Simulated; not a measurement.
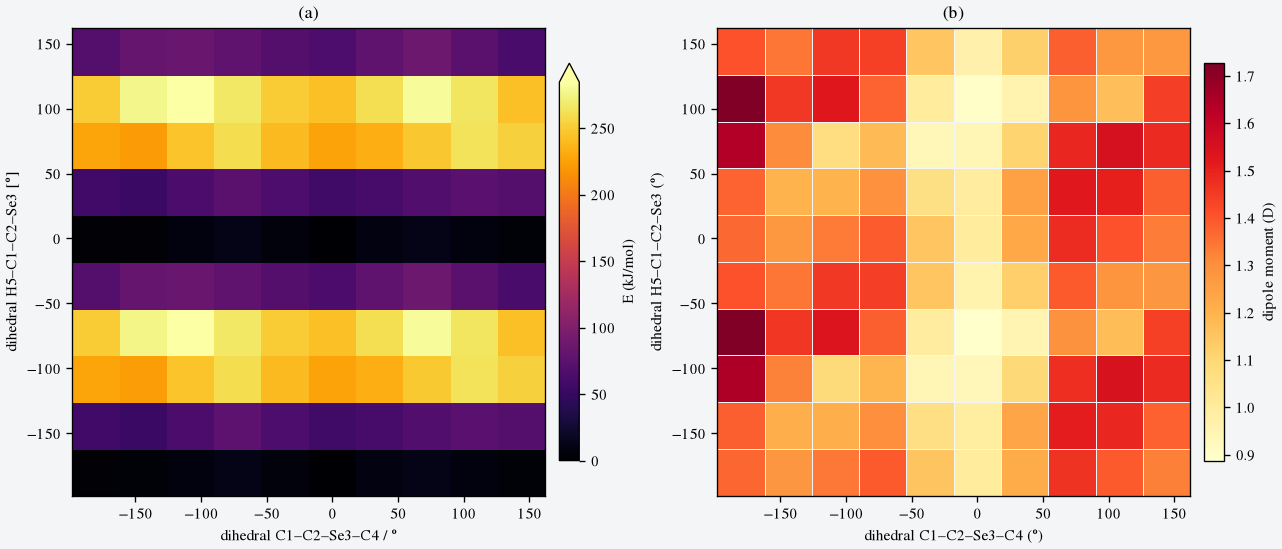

C3H6Se, SMILES C=C[Se]C. First axis: dihedral C1–C2–Se3–C4. Second axis: dihedral H5–C1–C2–Se3. Nothing is relaxed (all other coordinates rigid). The scan uses a 10 × 10 grid. All energies are given in kJ/mol relative to the lowest grid point. The dihedral twists a double bond; near 90° a spin-restricted reference is unreliable. All numbers below come from an electronic-structure code, RKS CAM-B3LYP-D4/def2-SVP.

Panel (a) is the energy and panel (b) the computed dipole moment on the same grid.

Drawn: one coloured cell a grid point, one colour for all values above the top of the scale.

> How does the dipole moment vary over the map, and what is it at the lowest grid point?

Leaving out the highest fifth of the energies, it runs from 0.89 D at dihedral C1–C2–Se3–C4 = 0°, dihedral H5–C1–C2–Se3 = −72° to 1.73 D at dihedral C1–C2–Se3–C4 = −180°, dihedral H5–C1–C2–Se3 = −72°. At the lowest grid point, dihedral C1–C2–Se3–C4 = 0°, dihedral H5–C1–C2–Se3 = 0°, it is 1.00 D.

Run time: the run behind this (10 atoms in its input) needed 10 min of wall time on one thread of Arm Neoverse V2. Command: `dft run input.yaml --threads 1 --pin off --max-ram 2560MiB --backend cpu --events-out ev --progress --plain --runs-dir out`. The host was shared, so the time is rough. The program was a development build.
